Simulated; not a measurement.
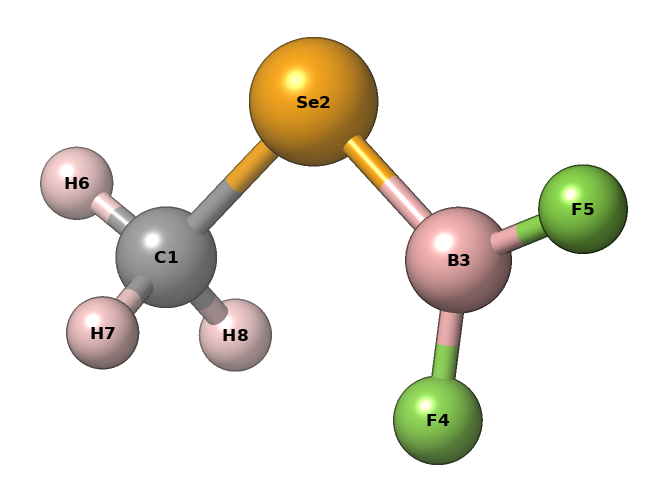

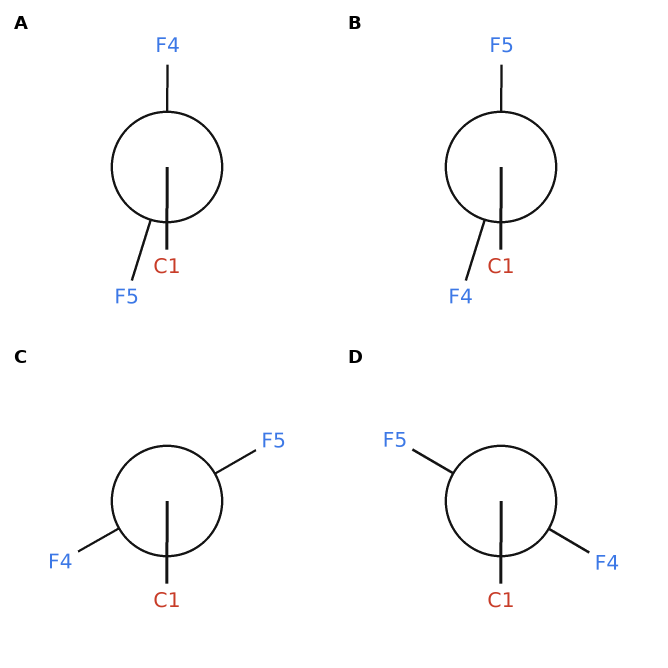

Atoms fade into the background with distance from the viewer. Bonds that would overlap in a projection are set slightly apart. Computed geometry: PBE-D4/def2-SVP optimisation. No frequency run is at hand to confirm it as a minimum.

Which Newman projection shows the view along Se2–B3, with Se2 in front?

B. The torsion angle C1–Se2–B3–F4 is 0°, synperiplanar (eclipsed).

Cost: the calculation behind this (8 atoms in its input) needed 20 s of wall time on 4 threads of Arm Neoverse V1. The host was shared with other jobs. The program was a development build.
